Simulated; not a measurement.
```cif
data_structure
_symmetry_space_group_name_H-M 'P 1'
_symmetry_Int_Tables_number 1
_cell_length_a 4.0552
_cell_length_b 8.1095
_cell_length_c 5.7295
_cell_angle_alpha 90.000
_cell_angle_beta 90.000
_cell_angle_gamma 90.000
_cell_volume 188.42
loop_
_atom_site_label
_atom_site_type_symbol
_atom_site_fract_x
_atom_site_fract_y
_atom_site_fract_z
_atom_site_occupancy
Al1 Al 0.00000 0.00000 0.00035 1
Al2 Al 0.50000 0.24973 0.50001 1
Al3 Al 0.50000 0.75027 0.50001 1
Ga1 Ga 0.00000 0.50000 0.99984 1
As1 As 0.00000 0.75080 0.74913 1
As2 As 0.50000 0.00000 0.24988 1
As3 As 0.00000 0.24920 0.74913 1
As4 As 0.50000 0.50000 0.25164 1
```

Space group Pmm2; a structure generated by program, which may or may not match a known phase.

Method: DFT PBE, scalar-relativistic, plane waves, PAW.

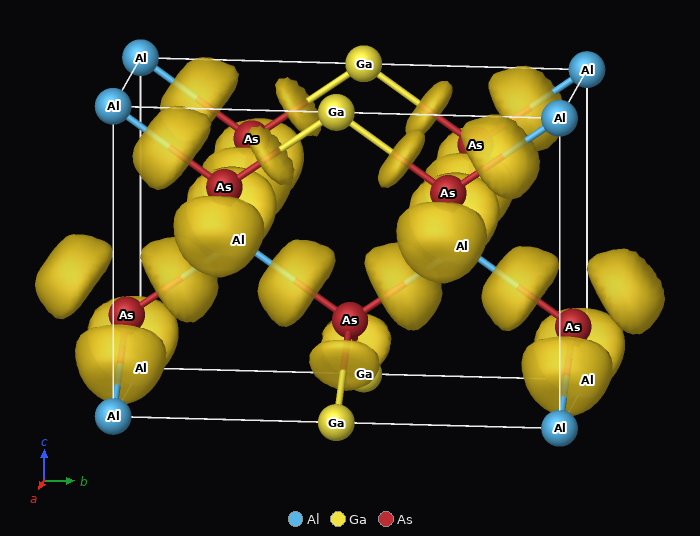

Al3GaAs4. Isosurface of the ELF at 0.7 (yellow), seen at an oblique angle. Core shells and regions of very low density are left out. Sticks mark near contacts.

Core electrons are frozen (PAW), and the valence fields are smoothed inside the atomic spheres.

**Identify the bonds, lone pairs and shells in this picture.**

The surface consists of twelve regions between bonded Al–As atoms (shared pairs) and four regions between bonded As–Ga atoms (shared pairs), counted in one cell of 8 atoms. Regions shared between cells count once.

Values along some short contacts:
Al–As (2.48 Å): the ELF peaks at about 0.95 between the atoms; a covalent bond. Ga–As (2.49 Å): the ELF peaks at about 0.80 between the atoms: localised, covalent bonding.

**Which way does charge flow, and how much by Bader's partition?**

Electrons move from Al and Ga towards As. Bader charges: Al +1.95, Ga +0.69 and As −1.95 to −1.32 e.

Run time: the PBE single point behind this (8 atoms in its input) took 6.5 min on one thread of Arm Neoverse V2, with a peak memory of 1.3 GiB. Command: `dft run input.yaml --threads 1 --pin off --max-ram 2560MiB --backend cpu --events-out ev --progress --plain --runs-dir out`. The host was shared, and the program was a development build.
